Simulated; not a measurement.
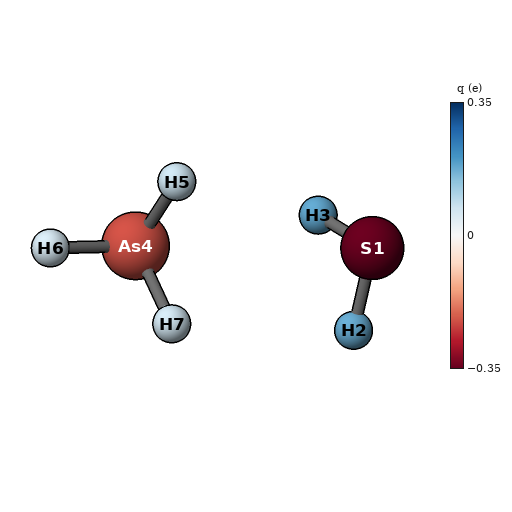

Atoms are coloured by their Mulliken charges. The computed structure is the end point of a PBE0-D4/def2-TZVP optimisation. Level of theory: RKS PBE0-D4/def2-TZVP.

**Which atom carries the highest charge (most positive or least negative)?**

H2, H3 (0.18 e).

**And the lowest?**

S1 (−0.34 e).

Give the Mulliken charges atom by atom.

| atom | value (e) |
| --- | --- |
| S1 | −0.34 |
| H2 | 0.18 |
| H3 | 0.18 |
| As4 | −0.22 |
| H5 | 0.08 |
| H6 | 0.06 |
| H7 | 0.07 |

Mulliken values depend strongly on the basis set and can even reverse the polarity of a bond.

The PBE0-D4/def2-TZVP vibrational analysis behind this (7 atoms in its input) took 45 s of wall time on 2 threads of Arm Neoverse V2. The host was shared, so the time is rough. The program was a development build.
